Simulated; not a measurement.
**Te on Al(110): change of the work function**

How does Te on the hollow site change the work function of Al(110) as the layer fills?

Main program and level: unnamed code; plane-wave DFT, PBE, built-in PAW.

### Step 1. The structure

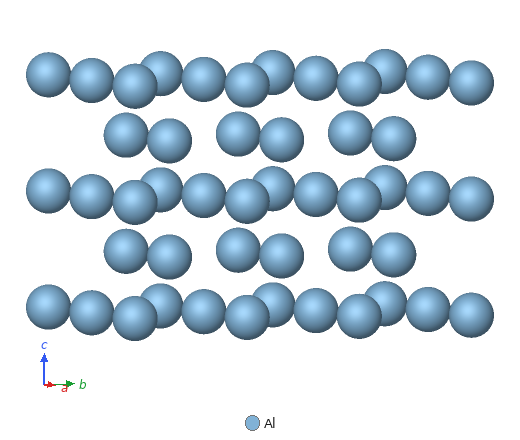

Start, viewed from the side, with the c axis up; aluminium light blue. 2×3×1 cells are drawn. Some periodic images of atoms are drawn too.

The cell holds 5 atoms: 5 Al. Its edges and angles: a = 4.050 Å, b = 2.864 Å, c = 23.728 Å, α = 90.0°, β = 90.0°, γ = 90.0°. Vacuum lies along c.

### Step 2. The clean slab

The bare slab comes first, as the zero from which every change is counted. The two lowest layers are held at bulk places and the upper ones relax. The dipole correction removes the false field that a one-sided slab makes across the periodic vacuum, so each face gets a flat vacuum level of its own.

File input.yaml:

```yaml
crystal:
  lattice:
    - [4.05, 0.0, 0.0]
    - [0.0, 2.8637824638, 0.0]
    - [0.0, 0.0, 23.7275649276]
  atoms:
    - { symbol: Al, position: [0.0, 0.0, 0.3793056737] }
    - { symbol: Al, position: [0.5, 0.5, 0.4396528368] }
    - { symbol: Al, position: [0.0, 0.0, 0.5] }
    - { symbol: Al, position: [0.5, 0.5, 0.5603471632] }
    - { symbol: Al, position: [0.0, 0.0, 0.6206943263] }
kpoints:
  mp_grid: { grid: [8, 10, 1] }
hamiltonian:
  xc: pbe
scf:
  occupations: { method: fermi_dirac, width: 0.1 }
  convergence: { dr2_threshold: 1.0e-08 }
efield:
  axis: 3
  dipole_correction: true
  ramp_position: 0.97
  ramp_width: 0.06
relax:
  f_tol: 0.02
  max_steps: 60
  constraints: [{ sites: [0, 1] }]
output:
  write_potential: true
  write_density: true
  volumetric_format: npy
```

Launch:

```sh
$ dft run input.yaml --threads 4 --pin off --max-ram 6144MiB --backend cpu --events-out ev --progress --plain --runs-dir out
```

Numbers of over 12 decimals in the logs are rounded to 6 here.

The program printed:

```text
Engine: dft, x86_64-unknown-linux-gnu
Pseudopotentials: kind: paw
Pseudopotential: Al, paw, valence charge 3, recommended cutoff 420 eV (normal), Al.paw
Functional definition: PBE
  parameter kappa = 0.804
  parameter beta = 0.066725
  exchange = pbe_x(kappa = kappa, mu = beta*pi^2/3)
  correlation = pbe_c(beta = beta)
Crystal: 5 atoms, lattice volume = 275.200 Å³
Basis set: ecut = 420 eV, 5383 PW (Γ), exchange–correlation on 60×40×320 points (8 copies of the dense FFT grid, shifted against one another)
Bands: 13, of which v1, the nominal top of the filled ones, is band 8 counted from 1 (7 counted from 0)
Symmetry: 4 space group operations
k-points: 30 of 80
Non-local potential: Al, projectors of the file, l = 0: 2, l = 1: 2, l = 2: 1
PAW form: soft (Blöchl's): semilocal exchange-correlation on the pseudo side does not see the compensation charge
PAW one-centre angular grid: Al, 110 points (default); XC on 64 Gauss nodes
Initial density: superposition of atomic densities (neutral atoms: chi_scale 0, normalization atom), corrected by the library's trained network
Initial wavefunctions: pseudopotential atomic-orbital guess
Functional: x = pbe(κ = 0.804, μ = 0.219515), c = pbe(β = 0.066725)
SCF iter   1: F=—  HF=-2686.120360 eV  |F-HF|=—  |Δ(HF+E_count)|=         —  Δρ=1.03e-3  dr2=5.06e-3  ethr=1.77e-3  p=0.000 e·Å  D=2.69e-14 V/Å  ΔV_dip=-0.00 eV  dr2_dipole=8.82e-11  V_vac-E_F(+/−)=3.92/3.92 eV  ⟨swp⟩=8.9  Hψ=3210  notcnv=0
efield: sawtooth ramp at fractional position 0.9700 (set: `efield.ramp_position`, or a place that a band, a saddle search or an elastic batch's reference lends), width 0.0600; the density the first Hamiltonian is built on has a dipole p = 0.000 e·Å; the dipole correction subtracts the counter field D = 2.69e-14 V/Å, which shifts the + side's vacuum level by -0.00 eV against the − side's; the planar-averaged density in the ramp window peaks in size at 5.3e-6 e/Å³
preconditioner: auto → LDOS  [metal: Δε(μ)=0.036 eV  Ē_g=6.210 eV  σ=0.100 eV  W_gap=0.09  n_scr=22 (ndim 8)  ℏωp=8.7 eV  f_vac=0.557  D(μ)=2.53/eV (n_scr^D=8)  β→1.0]
SCF iter   2: F=—  HF=-2686.120757 eV  |F-HF|=—  |Δ(HF+E_count)|=   3.97e-4  Δρ=2.65e-4  dr2=3.50e-4  ethr=3.37e-5  p=0.000 e·Å  D=1.17e-5 V/Å  ΔV_dip=-0.00 eV  dr2_dipole=5.43e-12  V_vac-E_F(+/−)=3.98/3.98 eV  ⟨swp⟩=2.4  Hψ=909  notcnv=0
SCF iter   3: F=—  HF=-2686.120884 eV  |F-HF|=—  |Δ(HF+E_count)|=   1.27e-4  Δρ=7.90e-5  dr2=3.11e-5  ethr=2.34e-6  p=0.000 e·Å  D=4.49e-6 V/Å  ΔV_dip=-0.00 eV  dr2_dipole=2.92e-11  V_vac-E_F(+/−)=3.99/3.99 eV  ⟨swp⟩=2.5  Hψ=681  notcnv=0
SCF iter   4: F=—  HF=-2686.120981 eV  |F-HF|=—  |Δ(HF+E_count)|=   9.70e-5  Δρ=2.01e-5  dr2=1.89e-6  ethr=2.07e-7  p=0.000 e·Å  D=7.18e-7 V/Å  ΔV_dip=-0.00 eV  dr2_dipole=1.00e-11  V_vac-E_F(+/−)=3.98/3.98 eV  ⟨swp⟩=2.6  Hψ=662  notcnv=0
SCF iter   5: F=—  HF=-2686.120991 eV  |F-HF|=—  |Δ(HF+E_count)|=   1.02e-5  Δρ=5.24e-6  dr2=1.43e-7  ethr=1.26e-8  p=0.000 e·Å  D=1.86e-7 V/Å  ΔV_dip=-0.00 eV  dr2_dipole=4.82e-13  V_vac-E_F(+/−)=3.99/3.99 eV  ⟨swp⟩=2.6  Hψ=642  notcnv=0
SCF iter   6: F=-2686.120991 eV  HF=-2686.120991 eV  |F-HF|=1.02e-8  |Δ(HF+E_count)|=   2.37e-7  Δρ=9.00e-7  dr2=5.63e-9  ethr=6.67e-11  p=-0.000 e·Å  D=-3.48e-8 V/Å  ΔV_dip=0.00 eV  dr2_dipole=1.25e-13  V_vac-E_F(+/−)=3.99/3.99 eV  ⟨swp⟩=7.9  Hψ=2834  notcnv=0
SCF 1 converged in 6 iterations: F = -2686.120991 eV  dr2 = 5.63e-9
  greatest PAW one-centre occupation: 0.484 electrons in one spin orbital (limit 2), on the Al atom at site 0 (counted from 0), in its partial waves of l = 0
relax step   1: F+E_penalty+E_count = -2686.12099146 eV  Δ(F+E_penalty+E_count) = +0.000e0 eV  max|allowed force component| = 2.224e-1 eV/Å  Δτ_max = 0.0000 Å  (6 SCF iters, accepted)
Initial density: handed on by an earlier stage of this run
Initial wavefunctions: those handed on with the density
iter 1 solved again at ethr=5.03e-5 eV; its pass at ethr=3.10e-3 eV (dr2=7.55e-3 eV) is discarded
SCF iter   1: F=—  HF=-2686.134088 eV  |F-HF|=—  |Δ(HF+E_count)|=         —  Δρ=1.00e-3  dr2=9.92e-3  ethr=5.03e-5  p=-0.000 e·Å  D=-3.73e-8 V/Å  ΔV_dip=0.00 eV  dr2_dipole=5.54e-5  V_vac-E_F(+/−)=4.01/4.01 eV  ⟨swp⟩=2.4  Hψ=2332  notcnv=0
efield: sawtooth ramp at fractional position 0.9700 (set: `efield.ramp_position`, or a place that a band, a saddle search or an elastic batch's reference lends), width 0.0600; the density the first Hamiltonian is built on has a dipole p = -0.000 e·Å; the dipole correction subtracts the counter field D = -3.73e-8 V/Å, which shifts the + side's vacuum level by +0.00 eV against the − side's; the planar-averaged density in the ramp window peaks in size at 6.0e-8 e/Å³
eigensolver tolerance schedule calibrated: the retry pair's looser diagonalisation under-reported the residual by θ = 0.24 (0.13/decade); ethr = c·dr2/N_el runs at the constant in force after the calibration composes with the one it found (an armed cap, an earlier calibration), c = 5.6e-2
preconditioner: auto → LDOS  [metal: Δε(μ)=0.046 eV  Ē_g=6.256 eV  σ=0.100 eV  W_gap=0.11  n_scr=22 (ndim 8)  ℏωp=8.7 eV  f_vac=0.561  D(μ)=2.44/eV (n_scr^D=8)  β→1.0]
SCF iter   2: F=—  HF=-2686.132290 eV  |F-HF|=—  |Δ(HF+E_count)|=   1.80e-3  Δρ=4.77e-4  dr2=1.52e-3  ethr=3.70e-5  p=0.001 e·Å  D=8.03e-4 V/Å  ΔV_dip=-0.02 eV  dr2_dipole=6.26e-6  V_vac-E_F(+/−)=3.97/3.99 eV  ⟨swp⟩=2.3  Hψ=659  notcnv=0
SCF iter   3: F=—  HF=-2686.132244 eV  |F-HF|=—  |Δ(HF+E_count)|=   4.57e-5  Δρ=9.00e-5  dr2=6.88e-5  ethr=5.68e-6  p=-0.000 e·Å  D=-2.07e-4 V/Å  ΔV_dip=0.00 eV  dr2_dipole=1.23e-6  V_vac-E_F(+/−)=4.00/3.99 eV  ⟨swp⟩=2.1  Hψ=647  notcnv=0
SCF iter   4: F=—  HF=-2686.132350 eV  |F-HF|=—  |Δ(HF+E_count)|=   1.06e-4  Δρ=1.97e-5  dr2=2.41e-6  ethr=2.57e-7  p=-0.000 e·Å  D=-1.62e-4 V/Å  ΔV_dip=0.00 eV  dr2_dipole=2.43e-7  V_vac-E_F(+/−)=4.00/3.99 eV  ⟨swp⟩=2.3  Hψ=665  notcnv=0
SCF iter   5: F=—  HF=-2686.132359 eV  |F-HF|=—  |Δ(HF+E_count)|=   8.92e-6  Δρ=4.74e-6  dr2=1.37e-7  ethr=8.97e-9  p=-0.000 e·Å  D=-2.08e-4 V/Å  ΔV_dip=0.00 eV  dr2_dipole=7.17e-9  V_vac-E_F(+/−)=4.00/3.99 eV  ⟨swp⟩=2.7  Hψ=690  notcnv=0
SCF iter   6: F=—  HF=-2686.132359 eV  |F-HF|=—  |Δ(HF+E_count)|=   8.37e-8  Δρ=1.46e-6  dr2=1.42e-8  ethr=3.73e-11  p=-0.000 e·Å  D=-2.13e-4 V/Å  ΔV_dip=0.01 eV  dr2_dipole=2.68e-10  V_vac-E_F(+/−)=4.00/3.99 eV  ⟨swp⟩=10.1  Hψ=2720  notcnv=0
SCF iter   7: F=-2686.132359 eV  HF=-2686.132359 eV  |F-HF|=2.96e-9  |Δ(HF+E_count)|=   3.92e-8  Δρ=2.75e-7  dr2=2.84e-10  ethr=3.73e-11  p=-0.000 e·Å  D=-2.15e-4 V/Å  ΔV_dip=0.01 eV  dr2_dipole=1.18e-11  V_vac-E_F(+/−)=4.00/3.99 eV  ⟨swp⟩=9.1  Hψ=2400  notcnv=0
SCF 2 converged in 7 iterations: F = -2686.132359 eV  dr2 = 2.84e-10
relax step   2: F+E_penalty+E_count = -2686.13235942 eV  Δ(F+E_penalty+E_count) = -1.137e-2 eV  max|allowed force component| = 5.198e-2 eV/Å  Δτ_max = 0.0966 Å  (7 SCF iters, accepted)
SCF iter   1: F=—  HF=-2686.132749 eV  |F-HF|=—  |Δ(HF+E_count)|=         —  Δρ=2.18e-4  dr2=6.63e-4  ethr=1.63e-5  p=-0.000 e·Å  D=-2.15e-4 V/Å  ΔV_dip=0.01 eV  dr2_dipole=6.07e-6  V_vac-E_F(+/−)=4.00/3.99 eV  ⟨swp⟩=2.0  Hψ=1260  notcnv=0
efield: sawtooth ramp at fractional position 0.9700 (set: `efield.ramp_position`, or a place that a band, a saddle search or an elastic batch's reference lends), width 0.0600; the density the first Hamiltonian is built on has a dipole p = -0.000 e·Å; the dipole correction subtracts the counter field D = -2.15e-4 V/Å, which shifts the + side's vacuum level by +0.01 eV against the − side's; the planar-averaged density in the ramp window peaks in size at 4.4e-8 e/Å³
preconditioner: auto → LDOS  [metal: Δε(μ)=0.042 eV  Ē_g=6.244 eV  σ=0.100 eV  W_gap=0.11  n_scr=22 (ndim 8)  ℏωp=8.7 eV  f_vac=0.559  D(μ)=2.43/eV (n_scr^D=8)  β→1.0]
SCF iter   2: F=—  HF=-2686.132604 eV  |F-HF|=—  |Δ(HF+E_count)|=   1.45e-4  Δρ=1.00e-4  dr2=6.41e-5  ethr=4.42e-6  p=-0.000 e·Å  D=-2.57e-4 V/Å  ΔV_dip=0.01 eV  dr2_dipole=5.03e-7  V_vac-E_F(+/−)=4.00/3.99 eV  ⟨swp⟩=2.6  Hψ=824  notcnv=0
SCF iter   3: F=—  HF=-2686.132730 eV  |F-HF|=—  |Δ(HF+E_count)|=   1.26e-4  Δρ=2.11e-5  dr2=5.35e-6  ethr=4.27e-7  p=-0.000 e·Å  D=-1.19e-4 V/Å  ΔV_dip=0.00 eV  dr2_dipole=4.51e-7  V_vac-E_F(+/−)=4.00/3.99 eV  ⟨swp⟩=2.4  Hψ=618  notcnv=0
SCF iter   4: F=—  HF=-2686.132737 eV  |F-HF|=—  |Δ(HF+E_count)|=   7.71e-6  Δρ=4.92e-6  dr2=2.79e-7  ethr=3.57e-8  p=-0.000 e·Å  D=-1.40e-4 V/Å  ΔV_dip=0.00 eV  dr2_dipole=3.34e-9  V_vac-E_F(+/−)=4.00/3.99 eV  ⟨swp⟩=2.3  Hψ=637  notcnv=0
SCF iter   5: F=-2686.132738 eV  HF=-2686.132738 eV  |F-HF|=1.76e-8  |Δ(HF+E_count)|=   7.77e-8  Δρ=1.23e-6  dr2=6.59e-9  ethr=6.67e-11  p=-0.000 e·Å  D=-1.19e-4 V/Å  ΔV_dip=0.00 eV  dr2_dipole=7.54e-12  V_vac-E_F(+/−)=3.99/3.99 eV  ⟨swp⟩=8.2  Hψ=2887  notcnv=0
SCF 3 converged in 5 iterations: F = -2686.132738 eV  dr2 = 6.59e-9
relax step   3: F+E_penalty+E_count = -2686.13273755 eV  Δ(F+E_penalty+E_count) = -3.781e-4 eV  max|allowed force component| = 1.131e-2 eV/Å  Δτ_max = 0.0135 Å  (5 SCF iters, accepted)
NSCF: frozen V_eff on 30 k-points
the band table was solved once a step of the walk had ended and its energy, with any forces and stress, was formed, with the checks that follow a solve (3651 applications of the Hamiltonian). They found nothing against the state; the energy, forces and stress were not computed again (output.eigenvalues in the input reference)
WARN: The output density's exchange-correlation potential varies sharply where the density is thin. Do not read a vacuum level from v_tot or v_xc, or from such a field of the output density. On a cell that repeats whose density bears no net charge and no dipole along the vacuum's axis use v_es (v_loc + v_h of the components); under efield.dipole_correction with no amplitude use v_es + v_field, which holds any externa [...]
SCF converged after 5 iterations
Free energy (F): -2686.132738 eV
Harris-Foulkes:  -2686.132738 eV  (|F-HF|=1.76e-8)
Internal energy: -2686.055265 eV  (E = F + TS)
E sigma→0 (E₀):  -2686.094001 eV
Entropy (-TS):   -0.077473 eV (-15.495 meV/atom)
Fermi energy:    -0.324241 eV
Dipole field:    D = -0.000116 V/Å  (p = -0.000176 e·Å, saw-weighted, corrected)
Work function:   Φ+ = 3.9949 eV   Φ− = 3.9922 eV
Levels:          The Fermi level and band energies are counted from a zero that moves with the ramp; work functions are not
--- Per-component energies (eV) ---
  E_band       = -67.037371
  E_kinetic    = 106.992727
  E_local      = -3316.049876  (includes V_loc(G=0)·N_el)
  E_nonlocal   = 52.541009
  E_hartree    = 1623.450361
  E_xc         = -194.584552
  E_vxc        = -139.262450  (∫ρ·V_xc dr)
  E_paw        = -2336.476095  (= ΣΔE_a)
  E_vpaw       = -18.159634  (= ΣTr[D̂ρ^β])
  E_aug_tail   = -0.000011  (compensation charges beyond the density's cutoff)
  E_efield     = 0.000000  (sawtooth field / dipole correction)
  E_vefield    = -0.000037  (∫n·V_field dr)
  E_ewald      = 1378.071171
  E_smearing   = -0.077473  (= −TS)
  E_closure    = 0.000000  (closes the sum)
  Σ components = -2686.132738   (vs F -2686.132738, Δ=0.00e0)
--- Forces (eV/Å), atoms counted from 1 ---
  atom   1  Al     0.00000000     0.00000000     0.17191760
  atom   2  Al     0.00000000     0.00000000    -0.17258222
  atom   3  Al     0.00000000     0.00000000     0.01131099
  atom   4  Al     0.00000000     0.00000000    -0.00776657
  atom   5  Al     0.00000000     0.00000000    -0.00286359
  max |Σ_I F_I| component: 1.62e-5 eV/Å
--- Band table (eV; the first three rows and the last of 30) ---
  k-point 0: bands = [... 4 lower, -2.8147, -1.4319, -1.2153, -1.0817, 0.3482, 1.3723, 1.7080, 3.0230, ... 1 higher]
  k-point 1: bands = [... 4 lower, -2.6498, -1.2646, -1.0505, -0.9199, 0.5134, 1.5375, 1.8516, 2.8769, ... 1 higher]
  k-point 2: bands = [... 4 lower, -2.1548, -0.8722, -0.5560, -0.4821, 0.4493, 0.9403, 1.7353, 2.0325, ... 1 higher]
  k-point 29: bands = [... 4 lower, -3.0322, -3.0114, -2.8411, -1.7330, -1.0960, -0.0187, 0.3412, 0.5050, ... 1 higher]
--- Relaxed structure (3 steps of the walk, 3 accepted, 0 SCFs on fresh bases) ---
  F+E_penalty+E_count = -2686.13273755 eV   max|allowed force component| = 1.131e-2 eV/Å
  atoms:
    - { symbol: Al, position: [0.0, 0.0, 0.3793056737] }
    - { symbol: Al, position: [0.5, 0.5, 0.4396528368] }
    - { symbol: Al, position: [0.0, 0.0, 0.498766] }
    - { symbol: Al, position: [0.5, 0.5, 0.560974] }
    - { symbol: Al, position: [0.0, 0.0, 0.616776] }
```

Elapsed: 5 s, on 4 threads of Intel Xeon 6975P-C (Granite Rapids), shared host; peak memory 0.57 GiB; 18 s of CPU time.

Relaxation path:

| step | energy less that of the first step (eV) | largest force component (eV/Å) |
| --- | --- | --- |
| 1 | 0.0000 | 0.2224 |
| 2 | -0.0114 | 0.0520 |
| 3 | -0.0117 | 0.0113 |

Forces are held to the 4 operations that the run works with; a distortion that breaks them can't arise in this run.

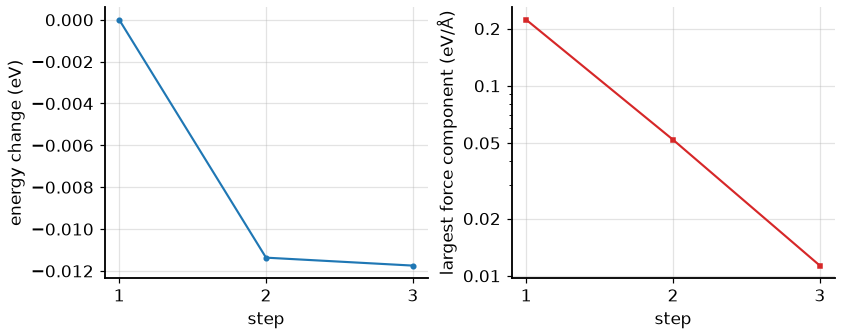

Energy and largest force along the relaxation.

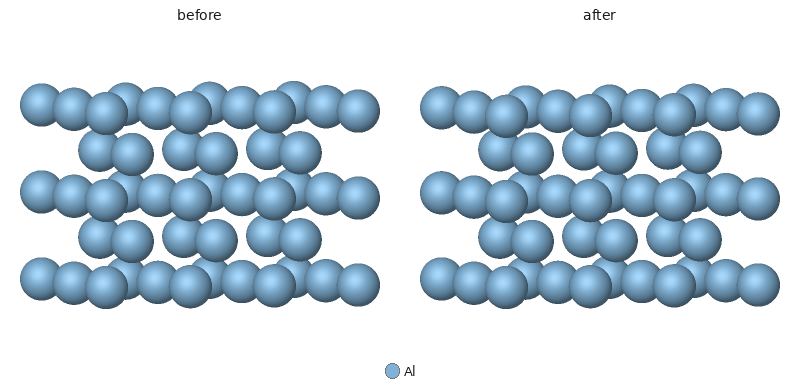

Before and after, at one scale.

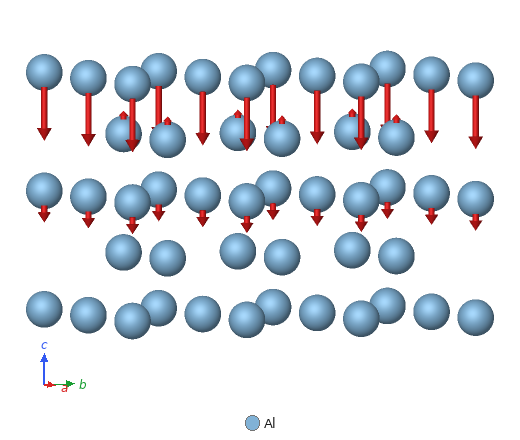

Displacements in the relaxation, exaggerated; the longest in the cell stands for 0.09 Å. 2×3×1 cells are drawn. Some periodic images of atoms are drawn too.

The atoms that moved most (Å):

| atom | dx | dy | dz | length |
| --- | --- | --- | --- | --- |
| Al5 | 0.000 | 0.000 | -0.093 | 0.093 |
| Al3 | 0.000 | 0.000 | -0.029 | 0.029 |
| Al4 | 0.000 | 0.000 | 0.015 | 0.015 |

Final coordinates:

```xyz
5
Lattice="4.0500 0.0000 0.0000 0.0000 2.8638 0.0000 0.0000 0.0000 23.7276" Properties=species:S:1:pos:R:3
Al    0.0000    0.0000    9.0000
Al    2.0250    1.4319   10.4319
Al    0.0000    0.0000   11.8345
Al    2.0250    1.4319   13.3105
Al    0.0000    0.0000   14.6346
```

This step gave:

```yaml
energy_at_zero_smearing: -2686.0940 eV
work_function_upper_face: 3.995 eV
dipole_along_the_normal: -1.76e-4 e·Å
```

Running mean over 1.432 Å of the planar mean; the ramp of the sawtooth is left out. Table of electron's electrostatic potential energy less the Fermi level by z:

| z (Å) | electron's electrostatic potential energy less the Fermi level (eV) |
| --- | --- |
| 3 | 3.99 |
| 4 | 3.99 |
| 5 | 3.99 |
| 6 | 3.95 |
| 7 | 3.59 |
| 8 | 0.664 |
| 9 | -3.65 |
| 10 | -4.67 |
| 11 | -4.82 |
| 12 | -4.64 |
| 13 | -4.67 |
| 14 | -4.99 |
| 15 | -2.40 |
| 16 | 2.24 |
| 17 | 3.82 |
| 18 | 3.98 |
| 19 | 3.99 |
| 20 | 3.99 |

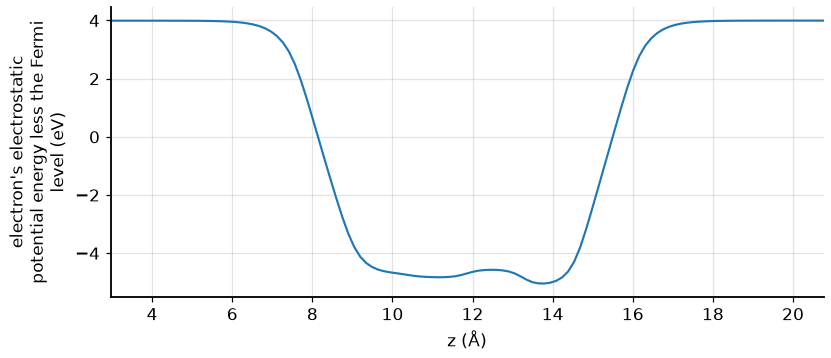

Electron's electrostatic potential energy less the Fermi level, plotted against z.

The relaxation took 3 steps and lowered the energy by 0.012 eV; the largest force on the free atoms ends at 0.011 eV/Å.

The work function of the upper face is 3.99 eV.

(Part 1 of 6 ends here.)

[Logs are printed without paths, hosts, clocks, repeated set-up lines and the standing remarks that a program may print on its own settings, such as how far it seeks lower states.]

[Hosts, paths, dates, database ids (printed as entryN), source tags and the programs' standing remarks are cut or masked in the printed files.]

[Maps of the electrostatic potential energy from the program leave out the sawtooth potential of an applied field or a dipole correction, so their vacuum need not be flat; planar profiles and work functions include it.]
